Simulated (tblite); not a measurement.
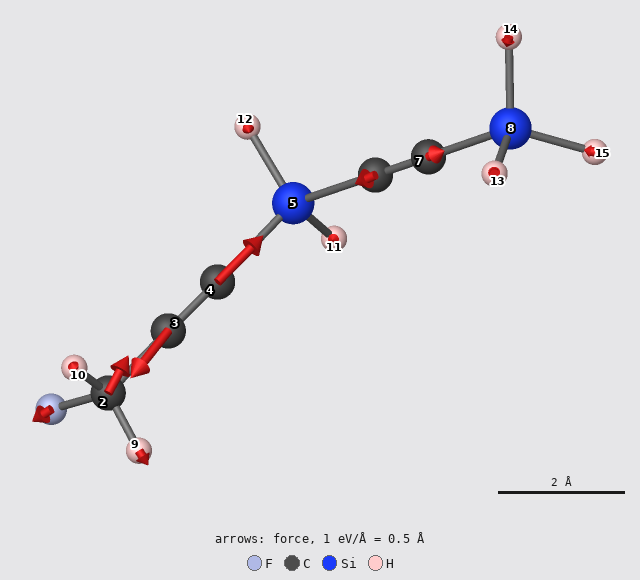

Starting geometry of C5H7FSi2 with the computed forces as red arrows. Style: ball-and-stick. Shown from a free direction.

These are results of GFN2-xTB geometry optimisation, gas phase in tblite 0.8.0, not measurements. 

Is this structure relaxed? If not, where do the atoms go?

Answer. It isn't relaxed: the largest force vector, on a C atom, is 2.25 eV/Å. The final displacements have little in common with the starting forces (cosine between the two patterns 0.10). An H atom moves most after the best rigid fit: 0.24 Å. By element the largest moves are H 0.24 Å, C 0.17 Å, Si 0.16 Å, F 0.14 Å. Among the contacts that change: C–C 1.480 → 1.450 Å, C–Si 1.880 → 1.851 Å, C–F 1.356 → 1.379 Å, H–Si 1.486 → 1.466 Å. Bond angles that change, for instance: H–Si–H 107.9° → 113.0°, C–Si–C 110.7° → 106.0°, F–C–C 107.7° → 111.3°. Over 77 geometry steps the energy falls by 2.79 kcal/mol. Cost: 0.89 s on 1 thread of Arm Neoverse N1, on a shared host.
